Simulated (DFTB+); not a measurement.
## Run report: CH$_{4}$OZn, energy and gradient calculation

The run: energy and gradient calculation of CH$_{4}$OZn. Method and program: DFTB1, R-SCC (DFTB+ 25.1).

A bond length was changed on purpose from its optimised value.

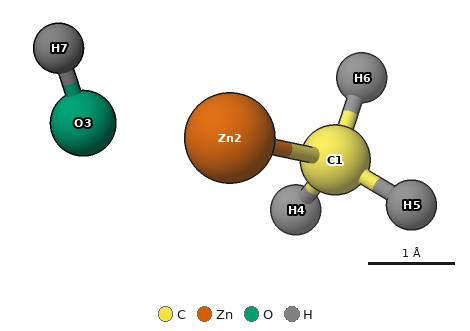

**Figure 1.** The structure (ball-and-stick view, seen at a tilt; atoms are numbered from 1 in the order of the input). Sticks mark near contacts. Bond lengths as drawn: C–H 1.09 Å, C–Zn 1.92 Å and H–O 0.96 Å.

Results in brief

| quantity | value |
| --- | --- |
| outcome | converged |
| total energy | −10.903140 hartree |
| basis functions | 21 |
| largest force | 2.854 eV/Å |
| HOMO | −7.52 eV |
| LUMO | −3.31 eV |
| dipole moment | 9.90 D |
| hardware | 1 thread of AMD EPYC (Zen 5), 24 GiB of memory available, shared host |
| peak memory | 0.071 GiB |

Input (dftb_in.hsd)
```
# DFTB1 energy and gradient
Geometry {
  TypeNames {
    "C" "Zn" "O" "H"
  }
  TypesAndCoordinates [Angstrom] {
    1 -1.711623 1.155816 -0.444654
    2 -0.154123 0.098716 -0.067254
    3 2.028700 -1.399800 0.276400
    4 -2.483423 0.547216 -0.920254
    4 -1.462423 1.981416 -1.114454
    4 -2.124623 1.574516 0.475446
    4 2.330400 -1.528500 1.176300
  }
}
Hamiltonian = DFTB {
  SCC = No
  SlaterKosterFiles = Type2FileNames {
    Prefix = "slakos/"
    Separator = ""
    Suffix = ".spl"
    LowerCaseTypeName = Yes
  }
  MaxAngularMomentum {
    C = "p"
    Zn = "d"
    O = "p"
    H = "s"
  }
  Filling = Fermi {
    Temperature [Kelvin] = 300
  }
}
Analysis {
  PrintForces = Yes
}
Options {
  WriteResultsTag = Yes
}
ParserOptions {
  ParserVersion = 14
}
```

Launched with:
```bash
dftb+ > run.log
```

The program's output
```
|  DFTB+ development version (commit: a23bfb2)

Reading input file 'dftb_in.hsd'
Parser version: 14

--------------------------------------------------------------------------------
Reading SK-files:
./slakos/cc.spl
./slakos/czn.spl
./slakos/co.spl
./slakos/ch.spl
./slakos/znzn.spl
./slakos/zno.spl
./slakos/znh.spl
./slakos/oo.spl
./slakos/oh.spl
./slakos/hh.spl
Done.

Processed input in HSD format written to 'dftb_pin.hsd'

Starting initialization...
--------------------------------------------------------------------------------
OpenMP threads:              1
Chosen random seed:          1533437285
Current stacksize:           unlimited
Mode:                        Static calculation
Self consistent charges:     No
Spin polarisation:           No
Nr. of up electrons:            13.000000
Nr. of down electrons:          13.000000
Periodic boundaries:         No
Electronic solver:           Relatively robust
Electronic temperature:              0.950045E-03 H      0.258520E-01 eV
Included shells:             C:  s, p
                            Zn:  s, p, d
                             O:  s, p
                             H:  s
Extra options:
                             Mulliken analysis
                             Force calculation
Force type                   original

--------------------------------------------------------------------------------

***  Geometry step: 0

Total Energy:                      -10.9031399303 H         -296.6895 eV
Extrapolated to 0K:                -10.9031399303 H         -296.6895 eV
Total Mermin free energy:          -10.9031399303 H         -296.6895 eV
Force related energy:              -10.9031399303 H         -296.6895 eV

--------------------------------------------------------------------------------
--------------------------------------------------------------------------------
--------------------------------------------------------------------------------
Missing                                +       0.00 (100.0%)       0.00 (100.0%)
Total                                  =       0.00 (100.0%)       0.00 (100.0%)
--------------------------------------------------------------------------------
```

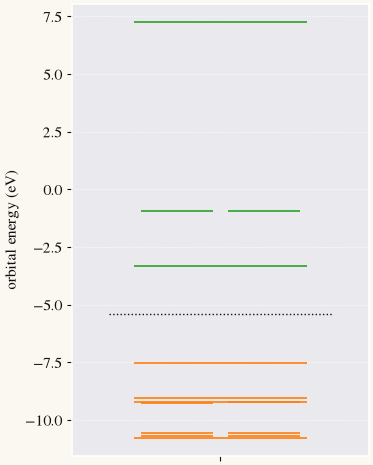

**Figure 2.** Orbital energies near the frontier; the dotted line parts filled from empty levels, and levels within 0.02 eV of each other stand side by side. Highest filled −7.52 eV, lowest empty −3.31 eV, 4.21 eV apart.

The DFTB+ run behind this (7 atoms in its input) needed 0.06 s of wall time on one thread of AMD EPYC 9B45 (Zen 5). The machine was shared with other jobs, which can slow a run.
